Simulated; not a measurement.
**An F vacancy in rutile ZnF2, 71 atoms, charge +1**

How high is the barrier for this jump? The start is relaxed, a band joins it to the far end, and PBEsol and HSE06 are the levels used.

Method: density functional theory, PAW datasets, plane waves.

## Step 1: The system as built

71 atoms (24 Zn, 47 F); a = 9.434 Å, b = 9.434 Å, c = 9.386 Å, α = 90.00°, β = 90.00°, γ = 90.00°. All atoms were shaken off their sites by about 0.02 Å along each axis. Defect site 1: (0.598, 0.402, 0.500).

The runs, in order: (2) PBEsol relaxation at the single k point (¼, ¼, ¼), on 1 × NVIDIA GB200 with 8 threads of Arm Neoverse-V2; (3) HSE06 single point at the single k point (¼, ¼, ¼), on 1 × NVIDIA GB200 with 8 threads of Arm Neoverse-V2; (4) PBEsol band at the single k point (¼, ¼, ¼), on 1 × NVIDIA GB200 with 8 threads of Arm Neoverse-V2; (5) HSE06 single point at the single k point (¼, ¼, ¼), on 1 × NVIDIA GB200 with 8 threads of Arm Neoverse-V2.

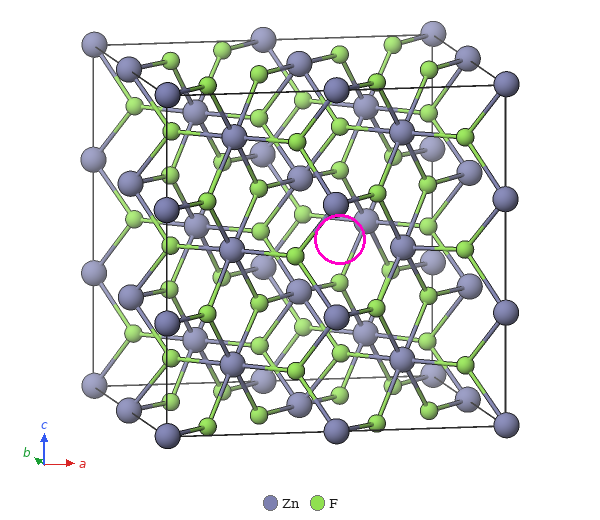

The starting cell, seen slightly off an axis (zinc blue, fluorine green). Rings mark the defect. Atoms on faces are repeated.

## Step 2: Relaxing the atoms with PBEsol

in.yaml

```yaml
crystal:
  lattice:
    - [9.434236, 0.000000, 0.000000]
    - [0.000000, 9.434236, 0.000000]
    - [0.000000, 0.000000, 9.385863]
  atoms:
    - { symbol: Zn, position: [0.003771, 0.003214, 0.001630] }
    - { symbol: Zn, position: [0.002025, 0.000756, 0.332088] }
    - { symbol: Zn, position: [0.000547, 0.002016, 0.664692] }
    - { symbol: Zn, position: [0.997531, 0.503367, 0.002894] }
    - { symbol: Zn, position: [0.002721, 0.500905, 0.335024] }
    - { symbol: Zn, position: [0.001762, 0.500615, 0.668391] }
    - { symbol: Zn, position: [0.501833, 0.000559, 0.000324] }
    - { symbol: Zn, position: [0.502125, 0.000971, 0.334355] }
    - { symbol: Zn, position: [0.499735, 0.001307, 0.664429] }
    - { symbol: Zn, position: [0.499502, 0.499994, 0.003922] }
    - { symbol: Zn, position: [0.498902, 0.500804, 0.335891] }
    - { symbol: Zn, position: [0.500949, 0.495903, 0.668859] }
    - { symbol: Zn, position: [0.248580, 0.248343, 0.167300] }
    - { symbol: Zn, position: [0.247765, 0.252602, 0.502822] }
    - { symbol: Zn, position: [0.254167, 0.251397, 0.833589] }
    - { symbol: Zn, position: [0.247194, 0.752530, 0.165262] }
    - { symbol: Zn, position: [0.251438, 0.752066, 0.499378] }
    - { symbol: Zn, position: [0.247565, 0.751429, 0.832635] }
    - { symbol: Zn, position: [0.748871, 0.246729, 0.166010] }
    - { symbol: Zn, position: [0.751841, 0.248768, 0.494826] }
    - { symbol: Zn, position: [0.748463, 0.246741, 0.832564] }
    - { symbol: Zn, position: [0.749284, 0.749361, 0.168277] }
    - { symbol: Zn, position: [0.751881, 0.750022, 0.497572] }
    - { symbol: Zn, position: [0.751016, 0.751341, 0.832781] }
    - { symbol: F, position: [0.154364, 0.154674, 0.002205] }
    - { symbol: F, position: [0.153105, 0.152166, 0.333249] }
    - { symbol: F, position: [0.151369, 0.146573, 0.663893] }
    - { symbol: F, position: [0.152350, 0.649525, 0.001554] }
    - { symbol: F, position: [0.148496, 0.650029, 0.331267] }
    - { symbol: F, position: [0.151011, 0.650476, 0.665723] }
    - { symbol: F, position: [0.652724, 0.150696, 0.996298] }
    - { symbol: F, position: [0.651075, 0.148702, 0.334685] }
    - { symbol: F, position: [0.654834, 0.151737, 0.670465] }
    - { symbol: F, position: [0.652241, 0.654422, 0.003692] }
    - { symbol: F, position: [0.650707, 0.650431, 0.334895] }
    - { symbol: F, position: [0.652026, 0.653335, 0.664201] }
    - { symbol: F, position: [0.348079, 0.349381, 0.000367] }
    - { symbol: F, position: [0.348780, 0.347050, 0.329551] }
    - { symbol: F, position: [0.347287, 0.347581, 0.665755] }
    - { symbol: F, position: [0.346930, 0.844610, 0.997415] }
    - { symbol: F, position: [0.345595, 0.847939, 0.331668] }
    - { symbol: F, position: [0.347557, 0.846547, 0.669611] }
    - { symbol: F, position: [0.850053, 0.349345, 0.997635] }
    - { symbol: F, position: [0.847848, 0.347785, 0.334875] }
    - { symbol: F, position: [0.845660, 0.346233, 0.661602] }
    - { symbol: F, position: [0.850731, 0.847763, 0.996798] }
    - { symbol: F, position: [0.844804, 0.850022, 0.335885] }
    - { symbol: F, position: [0.852180, 0.848192, 0.669369] }
    - { symbol: F, position: [0.099681, 0.398796, 0.168601] }
    - { symbol: F, position: [0.098218, 0.401615, 0.498305] }
    - { symbol: F, position: [0.099966, 0.395579, 0.834368] }
    - { symbol: F, position: [0.097133, 0.903566, 0.166444] }
    - { symbol: F, position: [0.099401, 0.901171, 0.501764] }
    - { symbol: F, position: [0.100430, 0.901059, 0.833401] }
    - { symbol: F, position: [0.600927, 0.400701, 0.166634] }
    - { symbol: F, position: [0.598733, 0.402803, 0.831316] }
    - { symbol: F, position: [0.598295, 0.902928, 0.169248] }
    - { symbol: F, position: [0.596783, 0.899367, 0.500397] }
    - { symbol: F, position: [0.597189, 0.900100, 0.835207] }
    - { symbol: F, position: [0.403944, 0.102648, 0.165224] }
    - { symbol: F, position: [0.400525, 0.094429, 0.503038] }
    - { symbol: F, position: [0.406365, 0.097734, 0.836822] }
    - { symbol: F, position: [0.403837, 0.599312, 0.165463] }
    - { symbol: F, position: [0.406236, 0.596728, 0.501207] }
    - { symbol: F, position: [0.401725, 0.597103, 0.833518] }
    - { symbol: F, position: [0.902992, 0.097313, 0.166725] }
    - { symbol: F, position: [0.902731, 0.102114, 0.505565] }
    - { symbol: F, position: [0.902278, 0.097453, 0.835492] }
    - { symbol: F, position: [0.898682, 0.598429, 0.162617] }
    - { symbol: F, position: [0.900927, 0.596365, 0.500148] }
    - { symbol: F, position: [0.902601, 0.597946, 0.831459] }
  symmetry: { detect: false }
kpoints:
  mp_grid: { grid: [1, 1, 1], shift: [0.25, 0.25, 0.25] }
hamiltonian:
  xc: pbesol
total_charge: 1
scf:
  occupations: { method: fermi_dirac, width: 0.01 }
relax:
  f_tol: 0.03
  max_steps: 80
  escape_saddle: false
  adjacent_minimum: "off"
output:
  forces: true
  eigenvalues: true
  populations: true
  charged_corrections: { epsilon: 9 }
```

Launch:

```bash
dft run in.yaml --threads 8 --pin off --max-ram 118750MiB --runs-dir r --events-out ev --progress --plain --backend cuda --devices 0, --max-vram 170GiB
```

Log:

```text
Pseudopotentials: kind: paw
Functional definition: PBEsol
  exchange = pbesol_x
  correlation = pbesol_c
Crystal: 71 atoms, lattice volume = 835.387 Å³
Basis set: ecut = 420 eV, 16327 PW (Γ), exchange–correlation on 128×128×128 points (8 copies of the dense FFT grid, shifted against one another)
Bands: 379, of which v1, the nominal top of the filled ones, is band 308 counted from 1 (307 counted from 0)
Symmetry: 1 space group operations
k-points: 1
Non-local potential: Zn, projectors of the file, l = 0: 2, l = 1: 2, l = 2: 3, l = 3: 1
Non-local potential: F, projectors of the file, l = 0: 2, l = 1: 2, l = 2: 1
PAW form: soft (Blöchl's): semilocal exchange-correlation on the pseudo side does not see the compensation charge
PAW frozen core: Zn, regenerated for the run's functional, and the local potential with it (the file was generated under x = pbe(κ = 0.804, μ = 0.2195149727645171), c = pbe(β = 0.06672455060314922))
PAW frozen core: F, regenerated for the run's functional, and the local potential with it (the file was generated under x = pbe(κ = 0.804, μ = 0.2195149727645171), c = pbe(β = 0.06672455060314922))
PAW one-centre angular grid: Zn, 590 points (default); XC on 64 Gauss nodes
PAW one-centre angular grid: F, 110 points (default); XC on 64 Gauss nodes
Initial density: superposition of atomic densities (neutral atoms scaled as one to the charged cell's electrons: chi_scale 0, normalization atom), corrected by the library's trained network
Initial wavefunctions: pseudopotential atomic-orbital guess
Functional: x = pbesol(κ = 0.804, μ = 0.12345679012345678), c = pbesol(β = 0.046)
SCF iter   1: F=—  HF=-116397.562757 eV  |F-HF|=—  |Δ(HF+E_count)|=         —  Δρ=1.21e-2  dr2=1.16e0  ethr=1.77e-3  ⟨swp⟩=6.0  Hψ=1542  notcnv=0  defer=9
preconditioner: auto → Resta (q_TF=auto, 2.593 Å⁻¹)  ε∞=5.1  [insulator: Δε(μ)=3.196 eV  Ē_g=15.824 eV  σ=0.010 eV  W_gap=1.00  n_scr=250 (ndim 8)  ℏωp=31.9 eV  f_vac=0.123  D(μ)=0.00/eV (n_scr^D=0)  ε∞_Penn≈5.1]
SCF iter   2: F=—  HF=-116397.269288 eV  |F-HF|=—  |Δ(HF+E_count)|=   2.93e-1  Δρ=2.56e-3  dr2=2.31e-1  ethr=1.89e-4  ⟨swp⟩=3.0  Hψ=748  notcnv=0  defer=67
SCF iter   3: F=—  HF=-116397.227797 eV  |F-HF|=—  |Δ(HF+E_count)|=   4.15e-2  Δρ=1.54e-3  dr2=1.02e-1  ethr=3.75e-5  ⟨swp⟩=3.0  Hψ=576  notcnv=0  defer=67
SCF iter   4: F=—  HF=-116397.210716 eV  |F-HF|=—  |Δ(HF+E_count)|=   1.71e-2  Δρ=1.52e-3  dr2=1.28e-2  ethr=1.65e-5  ⟨swp⟩=4.0  Hψ=582  notcnv=0  defer=67
SCF iter   5: F=—  HF=-116397.205557 eV  |F-HF|=—  |Δ(HF+E_count)|=   5.16e-3  Δρ=3.42e-4  dr2=1.34e-3  ethr=2.08e-6  ⟨swp⟩=2.0  Hψ=701  notcnv=0  defer=67
SCF iter   6: F=—  HF=-116397.206139 eV  |F-HF|=—  |Δ(HF+E_count)|=   5.83e-4  Δρ=1.36e-4  dr2=1.92e-4  ethr=2.17e-7  ⟨swp⟩=2.0  Hψ=624  notcnv=0  defer=67
SCF iter   7: F=—  HF=-116397.206418 eV  |F-HF|=—  |Δ(HF+E_count)|=   2.78e-4  Δρ=1.53e-4  dr2=1.26e-4  ethr=3.12e-8  ⟨swp⟩=2.0  Hψ=623  notcnv=0  defer=67
SCF iter   8: F=-116397.206408 eV  HF=-116397.206402 eV  |F-HF|=5.22e-6  |Δ(HF+E_count)|=   1.53e-5  Δρ=2.77e-5  dr2=5.09e-6  ethr=3.65e-9  ⟨swp⟩=10.0  Hψ=2227  notcnv=0
SCF 1 converged in 8 iterations: F = -116397.206408 eV  dr2 = 5.09e-6
relax step   1: F+E_penalty+E_count = -116397.20640754 eV  Δ(F+E_penalty+E_count) = +0.000e0 eV  max|allowed force component| = 1.449e0 eV/Å  Δτ_max = 0.0000 Å  (8 SCF iters, dr2 threshold 2.25e-5 eV, accepted)
[... 11 lines left out ...]
relax step   2: F+E_penalty+E_count = -116397.89529823 eV  Δ(F+E_penalty+E_count) = -6.889e-1 eV  max|allowed force component| = 8.013e-1 eV/Å  Δτ_max = 0.0974 Å  (6 SCF iters, dr2 threshold 1.00e-4 eV, accepted)
[... 10 lines left out ...]
relax step   3: F+E_penalty+E_count = -116398.34083664 eV  Δ(F+E_penalty+E_count) = -4.455e-1 eV  max|allowed force component| = 9.669e-2 eV/Å  Δτ_max = 0.1436 Å  (7 SCF iters, dr2 threshold 4.01e-5 eV, accepted)
[... 10 lines left out ...]
relax step   4: F+E_penalty+E_count = -116398.34641043 eV  Δ(F+E_penalty+E_count) = -5.574e-3 eV  max|allowed force component| = 8.907e-3 eV/Å  Δτ_max = 0.0197 Å  (8 SCF iters, accepted)
SCF converged after 8 iterations
Free energy (F): -116398.346410 eV
Harris-Foulkes:  -116398.346410 eV  (|F-HF|=1.83e-8)
Internal energy: -116398.346410 eV  (E = F + TS)
E sigma→0 (E₀):  -116398.346410 eV
Fermi energy:    5.419433 eV
--- Per-component energies (eV) ---
  E_band       = -1357.030599
  E_kinetic    = 12800.758315
  E_local      = -69614.137803  (includes V_loc(G=0)·N_el)
  E_nonlocal   = 18487.877825
  E_hartree    = 27940.775231
  E_xc         = -6877.601921
  E_vxc        = -5934.523287  (∫ρ·V_xc dr)
  E_paw        = -52306.690486  (= ΣΔE_a)
  E_vpaw       = -12978.624460  (= ΣTr[D̂ρ^β])
  E_aug_tail   = 0.086207  (compensation charges beyond the density's cutoff)
  E_ewald      = -46850.545100
  E_core_change = 21.131322  (= ΣΔE_core)
  E_smearing   = -0.000000  (= −TS)
  E_closure    = 0.000000  (closes the sum)
  E_deformation_potential = 11.850482  (in the stress; not in F)
  Σ components = -116398.346410   (vs F -116398.346410, Δ=0.00e0)
--- Forces (eV/Å), atoms counted from 1 ---
  atom   1  Zn     0.00057706    -0.00422427     0.00035586
  atom   2  Zn    -0.00165036     0.00055037    -0.00176758
  atom   3  Zn    -0.00361163    -0.00051513     0.00154143
  atom   4  Zn     0.00283636     0.00023865     0.00038597
  atom   5  Zn     0.00177179     0.00140620     0.00166218
  atom   6  Zn     0.00179234    -0.00013583    -0.00141242
  atom   7  Zn     0.00010137    -0.00468854    -0.00089646
  atom   8  Zn    -0.00133265    -0.00419110    -0.00083212
  atom   9  Zn     0.00016948    -0.00395467    -0.00004008
  atom  10  Zn    -0.00155399     0.00174100    -0.00231014
  atom  11  Zn    -0.00593142     0.00742612    -0.00072389
  atom  12  Zn    -0.00421562     0.00890666     0.00206364
  atom  13  Zn    -0.00434752    -0.00245149     0.00043142
  atom  14  Zn    -0.00593541    -0.00474350    -0.00314206
  atom  15  Zn    -0.00485493    -0.00350858     0.00183746
  atom  16  Zn    -0.00375108     0.00262046     0.00094027
  atom  17  Zn    -0.00457767     0.00128299    -0.00012196
  atom  18  Zn    -0.00184850     0.00391039     0.00032764
  atom  19  Zn     0.00298825    -0.00147034     0.00175429
  atom  20  Zn     0.00271357    -0.00541991     0.00128033
  atom  21  Zn     0.00515368     0.00048394    -0.00103719
  atom  22  Zn     0.00317911     0.00318593    -0.00032660
  atom  23  Zn     0.00506183     0.00284451     0.00038794
  atom  24  Zn     0.00321112     0.00275956     0.00030789
  atom  25  F      0.00052300     0.00113543    -0.00095722
  atom  26  F      0.00357798     0.00404192     0.00005814
  atom  27  F      0.00339899     0.00442751     0.00094203
  atom  28  F     -0.00002565     0.00015479    -0.00069424
  atom  29  F      0.00483273    -0.00394064    -0.00135886
  atom  30  F      0.00461247    -0.00568501     0.00198417
  atom  31  F     -0.00268429     0.00000262     0.00141531
  atom  32  F     -0.00014019     0.00174186     0.00013737
  atom  33  F     -0.00325855     0.00025313    -0.00363936
  atom  34  F     -0.00040868    -0.00353932     0.00061265
  atom  35  F     -0.00211359     0.00185456    -0.00176939
  atom  36  F     -0.00561105    -0.00189197     0.00129305
  atom  37  F      0.00248410    -0.00082968    -0.00114885
  atom  38  F     -0.00094828     0.00122877     0.00079087
  atom  39  F      0.00339985     0.00503166    -0.00031612
  atom  40  F      0.00005724     0.00130403    -0.00004919
  atom  41  F      0.00547895    -0.00405418    -0.00132717
  atom  42  F      0.00524816    -0.00277062     0.00188065
  atom  43  F     -0.00290664     0.00128259     0.00051854
  atom  44  F     -0.00045884     0.00018437     0.00128050
  atom  45  F      0.00137828     0.00051813     0.00125587
  atom  46  F     -0.00238637    -0.00039273     0.00134078
  atom  47  F     -0.00262231    -0.00344030     0.00026346
  atom  48  F     -0.00288268    -0.00251067    -0.00030262
  atom  49  F      0.00009199    -0.00121407    -0.00151294
  atom  50  F      0.00245287    -0.00034947    -0.00037351
  atom  51  F     -0.00169769    -0.00058475     0.00062227
  atom  52  F     -0.00026279     0.00122573     0.00248882
  atom  53  F      0.00119035    -0.00068050     0.00019341
  atom  54  F     -0.00072332     0.00302989    -0.00219421
  atom  55  F     -0.00066436     0.00108726    -0.00119549
  atom  56  F      0.00192585    -0.00074075     0.00074880
  atom  57  F     -0.00025616     0.00201964    -0.00065458
  atom  58  F      0.00210908     0.00146594    -0.00056054
  atom  59  F      0.00122678     0.00160558     0.00026043
  atom  60  F     -0.00113203    -0.00171852     0.00003876
  atom  61  F      0.00069090     0.00051634    -0.00095208
  atom  62  F     -0.00029933     0.00020383    -0.00129706
  atom  63  F      0.00149286    -0.00269909    -0.00377677
  atom  64  F      0.00241099    -0.00405410    -0.00002164
  atom  65  F      0.00277135    -0.00184671     0.00510226
  atom  66  F     -0.00177511     0.00252257     0.00131925
  atom  67  F     -0.00438885     0.00180115     0.00006335
  atom  68  F     -0.00387153     0.00343349    -0.00061046
  atom  69  F      0.00262933    -0.00041353    -0.00041301
  atom  70  F      0.00180235     0.00009551    -0.00040911
  atom  71  F     -0.00022789    -0.00087609     0.00026150
  max |Σ_I F_I| component: 1.45e-5 eV/Å
--- Charged-cell corrections in eV (Makov–Payne, q = +1.000 e, ε = 9.000) ---
  F (periodic)     = -116398.346410  (uncorrected; the corrections below are reported, never added to it)
  E_corr1          = +0.241000  (monopole, q²α_M/2εL)
  F Makov-Payne    = -116398.105410  (F + E_corr1; no measured alignment; for a localised charge, not one spread in a band: unchecked)
--- Band table (eV) ---
  k-point 0: bands = [... 296 lower levels ..., "3.0887", "3.1011", "3.1279", "3.1605", "3.1776", "3.1992", "3.2439", "3.2638", "3.3432", "3.3639", "3.3997", "3.4572", "7.3816", "8.5110", "8.7596", "8.8980", "9.6060", "9.8042", "9.8580", "10.3213", "10.4443", "10.5226", "10.6783", "10.7484", ... 59 higher levels ...]
--- Relaxed structure (4 steps of the walk, 4 accepted, 0 SCFs on fresh bases) ---
  F+E_penalty+E_count = -116398.34641043 eV   max|allowed force component| = 8.907e-3 eV/Å
  atoms:
    - { symbol: Zn, position: [-0.005689563477897177, 0.00594772623014809, 0.000123999286013736] }
    - { symbol: Zn, position: [0.005358664850517578, -0.0051779654599704746, 0.3315514936547833] }
[... 8 atoms left out ...]
    - { symbol: Zn, position: [0.4870181662156745, 0.5131407966163674, 0.31896991705743777] }
    - { symbol: Zn, position: [0.4869855715172398, 0.5131542297430605, 0.6813285392246977] }
[... 7 atoms left out ...]
    - { symbol: Zn, position: [0.7666395231493531, 0.23367365195945444, 0.5001271118250155] }
[... 14 atoms left out ...]
    - { symbol: F, position: [0.6514718927433647, 0.6433512167971404, 0.3364630241327976] }
    - { symbol: F, position: [0.6514878914900709, 0.6434655227949141, 0.6639624499435373] }
[... 2 atoms left out ...]
    - { symbol: F, position: [0.356550196360842, 0.3487795211630217, 0.6638761868161741] }
[... 4 atoms left out ...]
    - { symbol: F, position: [0.8398855793328786, 0.35215636557470775, 0.34054331566058166] }
    - { symbol: F, position: [0.8397201368963405, 0.35227540859064055, 0.6595657087445046] }
[... 18 atoms left out ...]
    - { symbol: F, position: [0.4126234785639388, 0.5876900729216139, 0.5001674120884394] }
[... 7 atoms left out; the next input holds them all, rounded ...]
--- Löwdin populations: 71 sites ---
  site symbol       q [e]
     0     Zn     10.4584
     1     Zn     10.4568
[... 8 atoms left out ...]
    10     Zn     10.4561
    11     Zn     10.4562
[... 7 atoms left out ...]
    19     Zn     10.4561
[... 14 atoms left out ...]
    34      F      7.6997
    35      F      7.6997
[... 2 atoms left out ...]
    38      F      7.6997
[... 4 atoms left out ...]
    43      F      7.6979
    44      F      7.6979
[... 18 atoms left out ...]
    63      F      7.6891
[... 7 atoms left out ...]
  spilling = 0.004979 (of n_electrons = 616.000000)
```

Wall time 3.6 s (1 × NVIDIA GB200 with 8 threads of Arm Neoverse-V2, shared host); peak host memory 1.8 GiB.

Recorded steps of the relaxation:

| accepted step | energy change (eV) | largest force component (eV/Å) | SCF cycles |
| --- | --- | --- | --- |
| 1 | 0.000 | 1.449 | 8 |
| 2 | -0.689 | 0.801 | 6 |
| 3 | -1.134 | 0.097 | 7 |
| 4 | -1.140 | 0.009 | 8 |

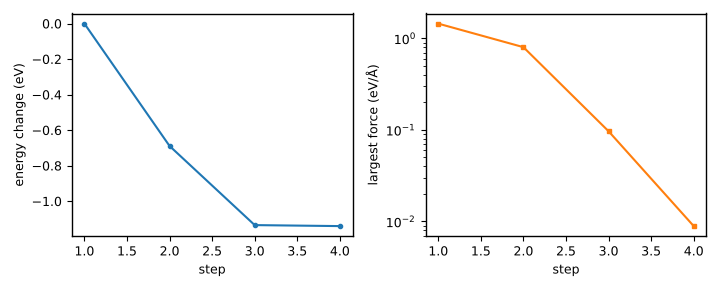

Energy and largest force component along the relaxation.

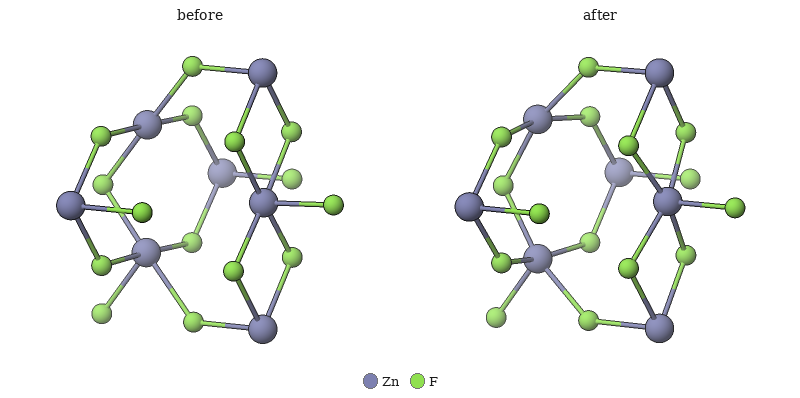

Close-up of the defect before (left) and after (right) the relaxation.

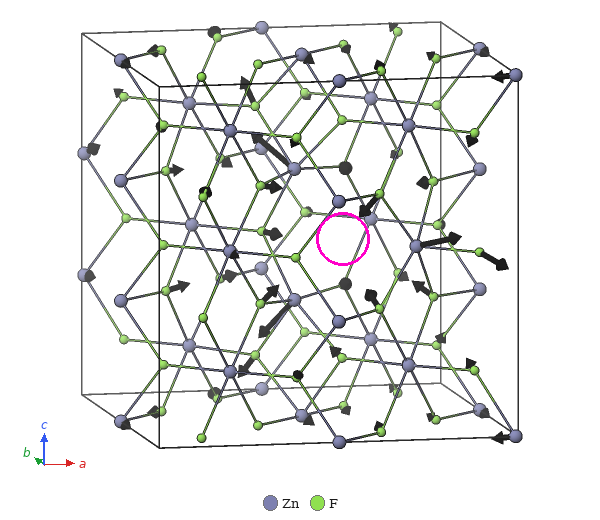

The relaxed cell; black arrows show the larger shifts of the atoms, drawn 7 times longer.

Distances from the vacant site:

| atom | before (Å) | after (Å) | own shift (Å) |
| --- | --- | --- | --- |
| Zn20 | 2.048 | 2.247 | 0.206 |
| Zn11 | 2.029 | 2.255 | 0.227 |
| Zn12 | 2.034 | 2.257 | 0.240 |
| F64 | 2.579 | 2.476 | 0.105 |
| F45 | 2.834 | 2.768 | 0.082 |
| F32 | 2.892 | 2.768 | 0.125 |
| F44 | 2.866 | 2.768 | 0.101 |
| F33 | 2.901 | 2.771 | 0.142 |

Top filled level 3.457 eV, lowest empty level 7.382 eV: 3.92 eV apart at the single k point (¼, ¼, ¼).

(Continued in part 2 of 2.)
